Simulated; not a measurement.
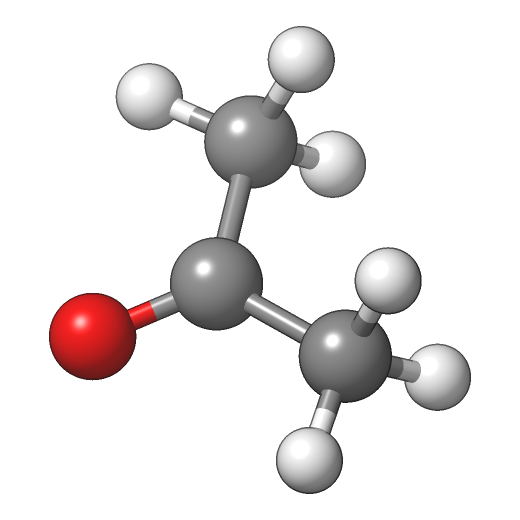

Rendered structure (ball-and-stick style). Every bond is drawn as one stick, whatever its order. Colours: oxygen red, carbon grey, hydrogen white.

The computed structure is the end point of a PBE0-D4/def2-TZVP optimisation.

Which formula does it have?

C3H6O, 10 atoms: 3 carbon, 6 hydrogen and 1 oxygen.

How many bonds of each kind are drawn?

6 C–H, 2 C–C, 1 C–O. Sticks follow a distance rule.

Time and hardware: the PBE0-D4/def2-TZVP relaxation behind this took 26 s of wall time on one NVIDIA H100 GPU, with 5 threads of AMD EPYC 7R13. Shared host and GPU; development build.
